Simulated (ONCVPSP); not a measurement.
## Au: pseudopotential generation

- system: gold (Au, Z = 79), core [Kr] 4d10 4f14, reference valence 5s2 5p6 5d10 6p1, valence charge 19.
- method: ONCV potential, PBE, scalar-relativistic, made with ONCVPSP 4.0.1

### The input
```
# ATOM AND REFERENCE CONFIGURATION
# atsym  z   nc   nv     iexc    psfile
  Au 79.00   10    4        4      upf
#
#   n    l    f
    1    0    2.00
    2    0    2.00
    2    1    6.00
    3    0    2.00
    3    1    6.00
    3    2   10.00
    4    0    2.00
    4    1    6.00
    4    2   10.00
    4    3   14.00
    5    0    2.00
    5    1    6.00
    5    2   10.00
    6    1    1.00
#
# PSEUDOPOTENTIAL AND OPTIMIZATION
# lmax
    3
#
#   l,   rc,      ep,       ncon, nbas, qcut
    0    1.00    0.00    4    9    8.20
    1    1.60    0.00    3    6    8.10
    2    2.25    0.00    4    9    8.00
    3    2.30    0.47    4    9    4.90
#
# LOCAL POTENTIAL
# lloc, lpopt,  rc(5),   dvloc0
    4    5    0.90    0.00
#
# VANDERBILT-KLEINMAN-BYLANDER PROJECTORs
# l, nproj, debl
    0    2    2.40
    1    2    0.50
    2    2    3.30
    3    2    2.30
#
# MODEL CORE CHARGE
# icmod, fcfact, rcfact
    3    2.25    1.50
#
# LOG DERIVATIVE ANALYSIS
# epsh1, epsh2, depsh
   -6.00    5.00    0.04
#
# OUTPUT GRID
# rlmax, drl
    6.00    0.01
#
# TEST CONFIGURATIONS
# ncnf
    4
# nvcnf
#   n    l    f
    5
    5    0    2.00
    5    1    6.00
    5    2   10.00
    6    1    0.00
    6    0    1.00
#
    4
    5    0    2.00
    5    1    6.00
    5    2   10.00
    6    1    0.00
#
    4
    5    0    2.00
    5    1    6.00
    5    2    9.00
    6    1    0.00
#
    5
    5    0    2.00
    5    1    5.00
    5    2   10.00
    6    1    0.00
    6    0    1.00
#
```

Launched with:
```bash
oncvpsp.x < Au.dat > Au.out
```

### Output (extracts)
```
ONCVPSP  (Optimized Norm-Conservinng Vanderbilt PSeudopotential)
scalar-relativistic version 4.0.1

#   n    l    f        energy (Ha)
    1    0    2.00    -2.9690061E+03
    2    0    2.00    -5.2390088E+02
    2    1    6.00    -4.5284625E+02
    3    0    2.00    -1.2371404E+02
    3    1    6.00    -1.0310890E+02
    3    2   10.00    -8.1122255E+01
    4    0    2.00    -2.6914484E+01
    4    1    6.00    -2.0159566E+01
    4    2   10.00    -1.2055909E+01
    4    3   14.00    -3.0606211E+00
    5    0    2.00    -4.0631308E+00
    5    1    6.00    -2.2786328E+00
    5    2   10.00    -3.3091470E-01
    6    1    1.00    -6.6891837E-02

Reference configufation results
  iterations    29
  all-electron total energy (Ha)   -1.90116776D+04

Begin loop to  construct optimized pseudo wave functions
and semi-local pseudopoentials for all angular momenta

WARNING wellstate: negative energy specified for n= 6 l=  0
WARNING scattering state with energy  0.25000000
WARNING will be used for the first projector

   Wellstate for l =  0  n =  7
     eigenvalue =   0.2500
     asymptotic potential =   0.7500
     half-point radius =  7.0739

Calculating optimized projector #   1

 for l=   0

    Fraction of norm inside rc  0.632664
    Optimizing pswf for qcut=   8.20 a_B^-1,  ecut=  33.66 Ha
    Residual kinetic energy error=  3.11D-03 Ha
 ERROR pspot:  first pseudo wave function has node,          program will stop
 ERROR pspot: try changing psp parameters for this l
```

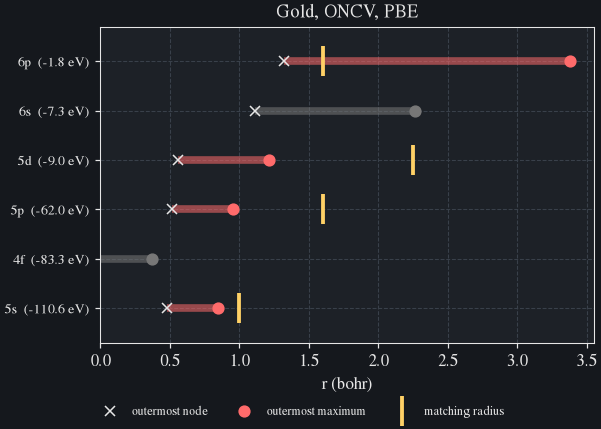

Figure 1. Outer shells of the all-electron reference atom: each bar runs from the outermost node (or the nucleus) to the outermost maximum of u(r); the tick is the radius chosen for the pseudo-wave. Shells without a tick have no pseudo-wave of their own. Levels, nodes and maxima are from ld1.x, scalar-relativistic.

- Radii against the shells: 5s: 1.00 bohr, outside the maximum; 5p: 1.60 bohr, outside the maximum; 5d: 2.25 bohr, outside the maximum; 6p: 1.60 bohr, between node and maximum.

### What the run reported

- outcome: ended with an error
- hardware: 1 CPU thread, shared host

### What went wrong

The generator stopped with the message “ERROR pspot: first pseudo wave function has node, program will stop”. In words: the optimised pseudo-wave of the first projector has a node, so the radial equation cannot be inverted for a potential. It was at work on the s channel when it stopped.

The ONCVPSP run behind this lasted 0.33 s of wall time on one thread (processor not recorded).
